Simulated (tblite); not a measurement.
Geometry relaxation, with input and output: C2H9ClO3Si2

C2H9ClO3Si2, computed with GFN2-xTB geometry optimisation, gas phase (tblite 0.8.0).

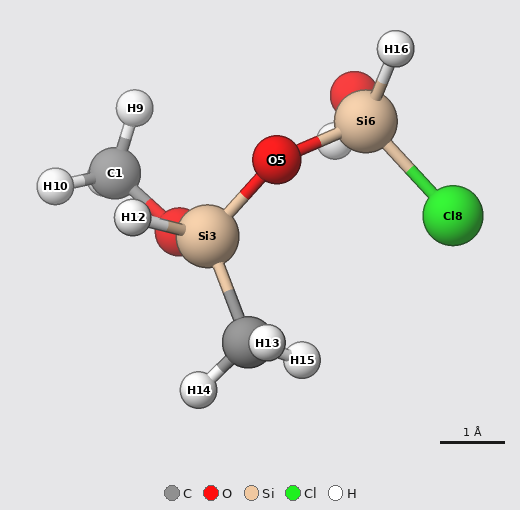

Fig. 1: The input geometry (ball-and-stick view, seen at a tilt; atoms are numbered from 1 in the order of the input).

## Input file
```
{"job": {"xc": "GFN2-xTB", "basis": "xTB", "kind": "relax"}, "charge": 0, "multiplicity": 1}
C      0.899700    -2.006000     1.392800
O      0.947100    -1.069900     0.311500
Si     0.678000     0.531800     0.657100
C      1.541100     1.663000    -0.542700
O     -0.963500     0.784500     0.711300
Si    -2.323300     0.514600    -0.185600
O     -2.485900    -1.090400    -0.518200
Cl    -2.066400     1.434000    -1.985300
H     -0.097500    -2.017100     1.857300
H      1.654200    -1.791500     2.151000
H      1.081400    -3.003300     0.987300
H      1.194400     0.804000     2.012000
H      1.331900     2.707600    -0.297400
H      2.629400     1.507700    -0.489400
H      1.222400     1.475400    -1.562400
H     -3.526200     1.055800     0.495100
H     -1.723900    -1.488100    -0.960500
```

The first line tells a small driver script what to run in tblite; the rest is the geometry in Å.

Run as:
```bash
OMP_NUM_THREADS=1 python <driver script> task.json out
```

## Log
```
step      E/eV     max force
  0    -797.72830    1.005
  1    -797.78782    0.760
  2    -797.83616    0.501
  3    -797.85611    0.383
  4    -797.87676    0.383
  5    -797.89427    0.426
  6    -797.91931    0.513
  7    -797.94072    0.404
  8    -797.95448    0.227
  9    -797.96225    0.180
 10    -797.96836    0.226
 11    -797.97558    0.251
 12    -797.98349    0.251
 13    -797.98972    0.206
 14    -797.99386    0.132
 15    -797.99756    0.141
 16    -798.00142    0.154
 17    -798.00534    0.176
 18    -798.00910    0.150
 19    -798.01294    0.158
 20    -798.01769    0.195
 21    -798.02343    0.199
 22    -798.02836    0.160
 23    -798.03154    0.127
 24    -798.03388    0.141
 25    -798.03616    0.135
 26    -798.03873    0.131
 27    -798.04124    0.115
 28    -798.04318    0.106
 29    -798.04456    0.084
 30    -798.04571    0.073
 31    -798.04680    0.082
 32    -798.04755    0.071
 33    -798.04795    0.051
 34    -798.04820    0.041
 35    -798.04855    0.054
 36    -798.04900    0.067
 37    -798.04955    0.058
 38    -798.05010    0.056
 39    -798.05069    0.059
 40    -798.05145    0.083
 41    -798.05236    0.102
 42    -798.05320    0.077
 43    -798.05383    0.052
 44    -798.05442    0.064
 45    -798.05515    0.089
 46    -798.05604    0.086
 47    -798.05688    0.063
 48    -798.05758    0.059
 49    -798.05823    0.068
 50    -798.05897    0.094
 51    -798.05961    0.082
 52    -798.06009    0.084
 53    -798.06049    0.060
 54    -798.06122    0.076
 55    -798.06190    0.092
 56    -798.06303    0.140
 57    -798.06386    0.094
 58    -798.06448    0.105
 59    -798.06494    0.058
 60    -798.06535    0.057
 61    -798.06579    0.048
 62    -798.06607    0.039
 63    -798.06607    0.039
 64    -798.06619    0.035
 65    -798.06675    0.050
 66    -798.06695    0.049
 67    -798.06729    0.048
 68    -798.06749    0.035
 69    -798.06775    0.045
 70    -798.06796    0.039
 71    -798.06811    0.029
 72    -798.06822    0.025
 73    -798.06833    0.026
 74    -798.06848    0.030
 75    -798.06865    0.035
 76    -798.06879    0.029
 77    -798.06889    0.028
 78    -798.06897    0.027
 79    -798.06908    0.029
 80    -798.06919    0.028
 81    -798.06931    0.024
 82    -798.06941    0.027
 83    -798.06950    0.024
 84    -798.06958    0.024
 85    -798.06967    0.024
 86    -798.06978    0.025
 87    -798.06988    0.023
 88    -798.06996    0.024
 89    -798.07004    0.021
 90    -798.07013    0.034
 91    -798.07028    0.041
 92    -798.07047    0.038
 93    -798.07067    0.037
 94    -798.07084    0.034
 95    -798.07098    0.030
 96    -798.07113    0.029
 97    -798.07128    0.029
 98    -798.07143    0.030
 99    -798.07158    0.034
100    -798.07173    0.036
101    -798.07190    0.037
102    -798.07207    0.033
103    -798.07222    0.037
104    -798.07232    0.029
105    -798.07238    0.017
106    -798.07242    0.017
107    -798.07246    0.021
108    -798.07250    0.026
109    -798.07256    0.023
110    -798.07261    0.021
111    -798.07265    0.017
112    -798.07269    0.021
113    -798.07274    0.023
114    -798.07279    0.021
115    -798.07284    0.022
116    -798.07291    0.022
117    -798.07298    0.021
118    -798.07304    0.020
119    -798.07308    0.014
120    -798.07312    0.018
121    -798.07318    0.031
122    -798.07326    0.037
123    -798.07335    0.027
124    -798.07341    0.018
125    -798.07345    0.023
126    -798.07349    0.019
127    -798.07354    0.016
128    -798.07356    0.009
129    -798.07356    0.006
130    -798.07357    0.006
131    -798.07358    0.006
132    -798.07358    0.006
133    -798.07359    0.006
134    -798.07360    0.007
135    -798.07360    0.009
136    -798.07362    0.010
137    -798.07364    0.011
138    -798.07366    0.011
139    -798.07368    0.010
140    -798.07370    0.010
141    -798.07372    0.011
142    -798.07376    0.018
143    -798.07380    0.019
144    -798.07384    0.013
145    -798.07386    0.011
146    -798.07388    0.012
147    -798.07390    0.013
148    -798.07393    0.012
149    -798.07395    0.010
150    -798.07396    0.010
151    -798.07397    0.009
152    -798.07398    0.008
153    -798.07400    0.006
154    -798.07400    0.005
155    -798.07401    0.004
156    -798.07401    0.004
157    -798.07401    0.005
158    -798.07402    0.007
159    -798.07402    0.007
160    -798.07403    0.006
161    -798.07403    0.004
162    -798.07404    0.006
163    -798.07404    0.006
164    -798.07405    0.005
165    -798.07405    0.006
166    -798.07406    0.006
167    -798.07407    0.006
168    -798.07407    0.007
169    -798.07408    0.006
170    -798.07409    0.007
171    -798.07410    0.008
172    -798.07411    0.007
173    -798.07412    0.009
174    -798.07414    0.012
175    -798.07415    0.011
176    -798.07416    0.009
177    -798.07417    0.006
178    -798.07418    0.007
179    -798.07419    0.010
180    -798.07419    0.009
181    -798.07420    0.006
182    -798.07421    0.007
183    -798.07422    0.008
184    -798.07423    0.009
185    -798.07424    0.007
186    -798.07425    0.007
187    -798.07426    0.005
188    -798.07426    0.005
189    -798.07426    0.005
190    -798.07427    0.006
191    -798.07428    0.007
192    -798.07428    0.008
193    -798.07429    0.008
194    -798.07430    0.008
195    -798.07431    0.009
196    -798.07432    0.009
197    -798.07433    0.009
198    -798.07434    0.009
199    -798.07435    0.010
200    -798.07436    0.007
201    -798.07437    0.010
202    -798.07439    0.011
203    -798.07440    0.015
204    -798.07443    0.015
205    -798.07445    0.011
206    -798.07446    0.007
207    -798.07446    0.005
208    -798.07446    0.005
209    -798.07447    0.003
```

## Trajectory as extended XYZ (Å, eV, eV/Å), 12 frames, from step=0 to step=209
```
17
Properties=species:S:1:pos:R:3:forces:R:3 step=0 energy=-797.72830
C     0.8997   -2.0060    1.3928   -0.3270  -0.1110  -0.5130
O     0.9471   -1.0699    0.3115   -0.0330   0.3150   0.9540
Si    0.6780    0.5318    0.6571   -0.4390  -0.6270   0.5570
C     1.5411    1.6630   -0.5427    0.5150   0.1550  -0.3190
O    -0.9635    0.7845    0.7113   -0.1970  -0.1540  -0.4380
Si   -2.3233    0.5146   -0.1856    0.2290  -0.1430   0.0320
O    -2.4859   -1.0904   -0.5182    0.3800   0.7430   0.1140
Cl   -2.0664    1.4340   -1.9853   -0.0550  -0.0410   0.3190
H    -0.0975   -2.0171    1.8573    0.2590   0.1520  -0.0770
H     1.6542   -1.7915    2.1510   -0.0730   0.1150  -0.1090
H     1.0814   -3.0033    0.9873    0.0830   0.1000  -0.1220
H     1.1944    0.8040    2.0120   -0.3780  -0.0040  -0.1000
H     1.3319    2.7076   -0.2974    0.0540  -0.3120  -0.1200
H     2.6294    1.5077   -0.4894   -0.4800   0.1440  -0.0940
H     1.2224    1.4754   -1.5624    0.0600   0.1290  -0.0770
H    -3.5262    1.0558    0.4951    0.7690  -0.4330  -0.2090
H    -1.7239   -1.4881   -0.9605   -0.3660  -0.0280   0.2010
17
Properties=species:S:1:pos:R:3:forces:R:3 step=19 energy=-798.01294
C     0.8993   -2.0365    1.3664    0.0560   0.0860   0.0030
O     1.0432   -0.9639    0.4743    0.0200   0.0880  -0.0670
Si    0.6844    0.5975    0.7563    0.0090   0.1260  -0.0140
C     1.5595    1.6233   -0.5672   -0.0360  -0.0350   0.0320
O    -0.9275    0.8579    0.6329    0.0150  -0.1550   0.0250
Si   -2.2460    0.5301   -0.2378    0.0180   0.0730  -0.0760
O    -2.4769   -1.0472   -0.5154    0.0260   0.0560   0.0350
Cl   -2.0677    1.5427   -1.9682   -0.0710  -0.0790   0.0770
H    -0.1047   -2.0551    1.7966    0.0170  -0.0700  -0.0380
H     1.6274   -1.9254    2.1714   -0.0170  -0.0940   0.0800
H     1.0999   -2.9642    0.8271   -0.0560   0.0600  -0.0050
H     0.9083    0.9815    2.1451    0.0230   0.0320   0.0130
H     1.3584    2.6768   -0.3960   -0.0600  -0.0420  -0.0120
H     2.6367    1.5029   -0.5636   -0.0140  -0.1040  -0.0140
H     1.1828    1.3753   -1.5570    0.0840   0.0250   0.0140
H    -3.3616    0.9339    0.5841   -0.0070  -0.0230  -0.0470
H    -1.8226   -1.6176   -0.9152   -0.0090   0.0550  -0.0060
17
Properties=species:S:1:pos:R:3:forces:R:3 step=38 energy=-798.05010
C     0.9221   -2.0203    1.3424   -0.0270   0.0300  -0.0010
O     1.2123   -0.8552    0.6226    0.0340  -0.0100  -0.0130
Si    0.6921    0.6685    0.8167    0.0240  -0.0040   0.0040
C     1.5700    1.5901   -0.5735   -0.0050  -0.0150   0.0070
O    -0.9332    0.7752    0.6563    0.0170  -0.0250   0.0080
Si   -2.2629    0.5119   -0.2147   -0.0040   0.0140  -0.0030
O    -2.5009   -1.0612   -0.5072    0.0200   0.0130  -0.0080
Cl   -2.1281    1.5438   -1.9315    0.0080  -0.0240   0.0130
H    -0.1205   -2.0316    1.6630   -0.0430  -0.0350   0.0070
H     1.5634   -2.0868    2.2253   -0.0150   0.0170  -0.0300
H     1.1159   -2.8771    0.6932   -0.0010   0.0270   0.0260
H     0.8530    1.1843    2.1713    0.0060   0.0060   0.0080
H     1.3909    2.6569   -0.4824    0.0340  -0.0330  -0.0250
H     2.6407    1.4190   -0.5434   -0.0130   0.0510  -0.0070
H     1.2095    1.2777   -1.5503    0.0080   0.0230   0.0090
H    -3.3801    0.9165    0.6011   -0.0190  -0.0160   0.0230
H    -1.8512   -1.5995   -0.9551   -0.0250  -0.0180  -0.0190
17
Properties=species:S:1:pos:R:3:forces:R:3 step=57 energy=-798.06386
C     0.8700   -1.9833    1.3338    0.0100   0.0090   0.0130
O     1.2874   -0.8290    0.6573   -0.0130  -0.0590   0.0210
Si    0.7465    0.6911    0.8214    0.0020  -0.0230  -0.0090
C     1.5983    1.6100   -0.5874   -0.0030   0.0050   0.0000
O    -0.8861    0.7213    0.6830    0.0050  -0.0070   0.0020
Si   -2.2304    0.4518   -0.1621   -0.0100  -0.0080  -0.0280
O    -2.4967   -1.1112   -0.4818    0.0800  -0.0330  -0.0360
Cl   -2.1150    1.5041   -1.8702   -0.0160  -0.0180   0.0230
H    -0.2053   -1.9602    1.5292    0.0410   0.0030  -0.0080
H     1.4048   -2.0731    2.2832   -0.0460   0.0210  -0.0150
H     1.1092   -2.8468    0.7110   -0.0030   0.0100  -0.0130
H     0.9169    1.2336    2.1662   -0.0250   0.0110  -0.0160
H     1.3904    2.6734   -0.5248    0.0080  -0.0220   0.0010
H     2.6741    1.4761   -0.5453   -0.0220   0.0200  -0.0150
H     1.2548    1.2664   -1.5601    0.0170   0.0080   0.0200
H    -3.3381    0.8144    0.6875    0.0170   0.0210   0.0110
H    -1.9878   -1.6265   -1.1071   -0.0410   0.0630   0.0480
17
Properties=species:S:1:pos:R:3:forces:R:3 step=76 energy=-798.06879
C     0.8462   -1.9785    1.3305   -0.0070  -0.0060   0.0080
O     1.3172   -0.8320    0.6788    0.0070  -0.0030  -0.0110
Si    0.7734    0.6887    0.8182   -0.0130   0.0010  -0.0010
C     1.6104    1.6151   -0.5930    0.0050   0.0050  -0.0060
O    -0.8578    0.7091    0.6771   -0.0150   0.0210   0.0080
Si   -2.2159    0.4284   -0.1375   -0.0010   0.0000  -0.0080
O    -2.4490   -1.1409   -0.4533   -0.0040   0.0010   0.0000
Cl   -2.1543    1.4732   -1.8522   -0.0120   0.0010   0.0010
H    -0.2379   -1.9450    1.4525   -0.0230   0.0060  -0.0170
H     1.3079   -2.0638    2.3159    0.0110  -0.0100   0.0160
H     1.1181   -2.8460    0.7278    0.0160  -0.0040   0.0020
H     0.9206    1.2585    2.1535    0.0150  -0.0010   0.0140
H     1.3744    2.6720   -0.5333    0.0000   0.0090  -0.0020
H     2.6886    1.5131   -0.5505    0.0090   0.0000   0.0020
H     1.2790    1.2611   -1.5651    0.0020  -0.0080  -0.0060
H    -3.2980    0.8005    0.7416    0.0120  -0.0150  -0.0070
H    -2.0298   -1.6017   -1.1773   -0.0040   0.0020   0.0060
17
Properties=species:S:1:pos:R:3:forces:R:3 step=95 energy=-798.07098
C     0.8294   -1.9822    1.3214    0.0130   0.0030  -0.0030
O     1.2880   -0.8336    0.6637    0.0150  -0.0100  -0.0070
Si    0.7750    0.6960    0.8170   -0.0090  -0.0070  -0.0110
C     1.6268    1.6128   -0.5924    0.0000   0.0040  -0.0130
O    -0.8544    0.7638    0.6649   -0.0210   0.0070   0.0100
Si   -2.2145    0.4350   -0.1277   -0.0140   0.0110  -0.0200
O    -2.4086   -1.1423   -0.4296   -0.0040  -0.0060   0.0010
Cl   -2.2240    1.4745   -1.8480    0.0080  -0.0160   0.0240
H    -0.2613   -1.9892    1.3873    0.0220   0.0110  -0.0010
H     1.2482   -2.0298    2.3293   -0.0280   0.0010  -0.0010
H     1.1677   -2.8494    0.7523   -0.0080  -0.0060   0.0030
H     0.9404    1.2469    2.1580   -0.0030   0.0050   0.0070
H     1.3775    2.6677   -0.5526    0.0020   0.0040   0.0000
H     2.7057    1.5244   -0.5374    0.0020  -0.0060   0.0150
H     1.3106    1.2385   -1.5621    0.0060   0.0010  -0.0150
H    -3.2976    0.7731    0.7633    0.0110   0.0010   0.0140
H    -2.0161   -1.5939   -1.1736    0.0090   0.0020  -0.0060
17
Properties=species:S:1:pos:R:3:forces:R:3 step=114 energy=-798.07279
C     0.8090   -1.9732    1.3044    0.0000  -0.0080   0.0030
O     1.2759   -0.8324    0.6389   -0.0080  -0.0060   0.0180
Si    0.7734    0.7003    0.8035    0.0020  -0.0050  -0.0010
C     1.6456    1.6097   -0.5986    0.0030   0.0050  -0.0020
O    -0.8567    0.7857    0.6678    0.0040   0.0030  -0.0110
Si   -2.2218    0.4279   -0.1047   -0.0010   0.0050  -0.0040
O    -2.3821   -1.1526   -0.4135    0.0040   0.0030  -0.0050
Cl   -2.2763    1.4695   -1.8216    0.0000  -0.0020   0.0170
H    -0.2829   -2.0093    1.3019    0.0040   0.0150  -0.0100
H     1.1574   -1.9788    2.3393    0.0000   0.0020  -0.0020
H     1.2059   -2.8471    0.7866   -0.0020  -0.0080  -0.0010
H     0.9504    1.2405    2.1485   -0.0020   0.0020  -0.0070
H     1.3876    2.6629   -0.5789   -0.0050   0.0070   0.0000
H     2.7228    1.5309   -0.5053    0.0080   0.0030   0.0020
H     1.3676    1.2213   -1.5744   -0.0080  -0.0050   0.0010
H    -3.2914    0.7369    0.8125    0.0000   0.0010   0.0020
H    -1.9913   -1.5802   -1.1726   -0.0010  -0.0120  -0.0020
17
Properties=species:S:1:pos:R:3:forces:R:3 step=133 energy=-798.07359
C     0.7929   -1.9694    1.3027   -0.0020   0.0000  -0.0020
O     1.2937   -0.8333    0.6535    0.0020   0.0000   0.0020
Si    0.7880    0.7008    0.7979   -0.0030  -0.0030   0.0040
C     1.6578    1.6131   -0.6038   -0.0020  -0.0010   0.0030
O    -0.8409    0.7767    0.6506   -0.0010   0.0020  -0.0020
Si   -2.2188    0.4180   -0.0972   -0.0010  -0.0010   0.0010
O    -2.3780   -1.1602   -0.4183    0.0030   0.0010  -0.0010
Cl   -2.3113    1.4833   -1.7964    0.0000  -0.0030   0.0020
H    -0.2981   -1.9943    1.2557   -0.0020   0.0010   0.0030
H     1.0992   -1.9752    2.3508    0.0020   0.0000  -0.0040
H     1.2020   -2.8483    0.8026   -0.0010   0.0020   0.0010
H     0.9553    1.2526    2.1392    0.0010   0.0020   0.0010
H     1.3803    2.6617   -0.5916    0.0020   0.0010  -0.0040
H     2.7356    1.5541   -0.5017    0.0000   0.0010  -0.0020
H     1.3923    1.2135   -1.5786    0.0030  -0.0020   0.0010
H    -3.2738    0.7079    0.8431    0.0000  -0.0020   0.0010
H    -1.9832   -1.5890   -1.1747   -0.0010   0.0020  -0.0040
17
Properties=species:S:1:pos:R:3:forces:R:3 step=152 energy=-798.07398
C     0.7786   -1.9614    1.3034    0.0000   0.0010   0.0000
O     1.2975   -0.8252    0.6687    0.0020   0.0000   0.0010
Si    0.7938    0.7102    0.8019   -0.0060  -0.0050   0.0020
C     1.6671    1.6070   -0.6077   -0.0020  -0.0010   0.0020
O    -0.8351    0.7861    0.6514    0.0000   0.0030   0.0000
Si   -2.2130    0.4060   -0.0848    0.0030  -0.0040   0.0030
O    -2.3395   -1.1711   -0.4269   -0.0010   0.0010  -0.0020
Cl   -2.3474    1.4874   -1.7709   -0.0020   0.0030   0.0020
H    -0.3120   -1.9730    1.2471   -0.0040  -0.0040   0.0010
H     1.0764   -1.9796    2.3536    0.0040   0.0000   0.0040
H     1.1820   -2.8405    0.7990   -0.0010   0.0040   0.0010
H     0.9583    1.2744    2.1387    0.0020  -0.0030  -0.0040
H     1.3761    2.6517   -0.6235   -0.0030   0.0050   0.0020
H     2.7440    1.5649   -0.4911    0.0040   0.0000  -0.0020
H     1.4195    1.1813   -1.5761    0.0040  -0.0020  -0.0060
H    -3.2603    0.6631    0.8739   -0.0020   0.0010  -0.0020
H    -1.9930   -1.5690   -1.2228    0.0010   0.0000  -0.0010
17
Properties=species:S:1:pos:R:3:forces:R:3 step=171 energy=-798.07410
C     0.7757   -1.9611    1.3096   -0.0010  -0.0020  -0.0010
O     1.2948   -0.8276    0.6702    0.0050   0.0000  -0.0030
Si    0.7942    0.7091    0.7984   -0.0030   0.0000   0.0000
C     1.6692    1.6058   -0.6106    0.0020  -0.0020  -0.0020
O    -0.8349    0.7868    0.6504   -0.0010   0.0040   0.0000
Si   -2.2135    0.4035   -0.0829    0.0020  -0.0020   0.0010
O    -2.3307   -1.1715   -0.4372   -0.0050   0.0010  -0.0010
Cl   -2.3604    1.4987   -1.7591   -0.0030   0.0020   0.0000
H    -0.3153   -1.9693    1.2606    0.0000   0.0010   0.0030
H     1.0816   -1.9800    2.3578   -0.0010   0.0020  -0.0050
H     1.1718   -2.8421    0.8026    0.0020   0.0030   0.0030
H     0.9628    1.2767    2.1330   -0.0010   0.0000   0.0040
H     1.3711    2.6486   -0.6317   -0.0040  -0.0010   0.0020
H     2.7457    1.5722   -0.4872    0.0050   0.0000   0.0040
H     1.4330    1.1755   -1.5798   -0.0060  -0.0040  -0.0030
H    -3.2605    0.6464    0.8801    0.0040   0.0010  -0.0010
H    -1.9914   -1.5599   -1.2406    0.0030  -0.0010  -0.0020
17
Properties=species:S:1:pos:R:3:forces:R:3 step=190 energy=-798.07427
C     0.7729   -1.9589    1.3186    0.0010  -0.0030   0.0000
O     1.2894   -0.8333    0.6630   -0.0010  -0.0030   0.0010
Si    0.7944    0.7053    0.7927   -0.0010  -0.0030   0.0010
C     1.6729    1.6003   -0.6147    0.0010   0.0010  -0.0030
O    -0.8336    0.7896    0.6417   -0.0020   0.0010  -0.0010
Si   -2.2164    0.4035   -0.0826   -0.0020   0.0000   0.0000
O    -2.3255   -1.1660   -0.4624    0.0000   0.0020  -0.0010
Cl   -2.3946    1.5271   -1.7368    0.0020  -0.0010   0.0040
H    -0.3186   -1.9657    1.2781    0.0020   0.0020  -0.0020
H     1.0863   -1.9662    2.3645    0.0000   0.0000   0.0000
H     1.1639   -2.8462    0.8192    0.0020   0.0000  -0.0020
H     0.9647    1.2674    2.1293   -0.0020   0.0050   0.0020
H     1.3588    2.6379   -0.6498   -0.0030   0.0020   0.0010
H     2.7482    1.5849   -0.4777    0.0030  -0.0020   0.0000
H     1.4545    1.1564   -1.5819    0.0000  -0.0030  -0.0030
H    -3.2539    0.6187    0.8971   -0.0020  -0.0010  -0.0020
H    -1.9702   -1.5427   -1.2646    0.0020   0.0020   0.0020
17
Properties=species:S:1:pos:R:3:forces:R:3 step=209 energy=-798.07447
C     0.7730   -1.9587    1.3292    0.0000   0.0000   0.0000
O     1.2870   -0.8338    0.6708   -0.0010  -0.0020   0.0010
Si    0.7913    0.7054    0.7907    0.0000  -0.0030   0.0010
C     1.6742    1.5864   -0.6232   -0.0010   0.0010   0.0010
O    -0.8364    0.7883    0.6386    0.0000   0.0010  -0.0010
Si   -2.2238    0.4065   -0.0794   -0.0010   0.0010  -0.0010
O    -2.3230   -1.1530   -0.4993    0.0020   0.0000  -0.0020
Cl   -2.4291    1.5758   -1.6977    0.0020   0.0000   0.0010
H    -0.3187   -1.9649    1.2930    0.0030  -0.0010   0.0000
H     1.0909   -1.9656    2.3739   -0.0010   0.0000  -0.0030
H     1.1619   -2.8462    0.8282   -0.0010   0.0010   0.0030
H     0.9590    1.2794    2.1228    0.0030   0.0010   0.0000
H     1.3424    2.6172   -0.6853   -0.0010   0.0030  -0.0010
H     2.7473    1.5930   -0.4692    0.0010   0.0000   0.0000
H     1.4798    1.1178   -1.5840   -0.0020  -0.0020   0.0000
H    -3.2558    0.5790    0.9142   -0.0020   0.0000   0.0010
H    -1.9270   -1.5146   -1.2895    0.0000  -0.0010   0.0000
```

## Results in brief

| quantity | value |
| --- | --- |
| outcome | converged |
| total energy | −798.0745 eV |
| hardware | 1 CPU thread, shared host |
| wall time | 1.4 s |
| peak memory | 0.79 GiB |

Hardware: one thread of Arm Neoverse V2. The machine was shared with other jobs.
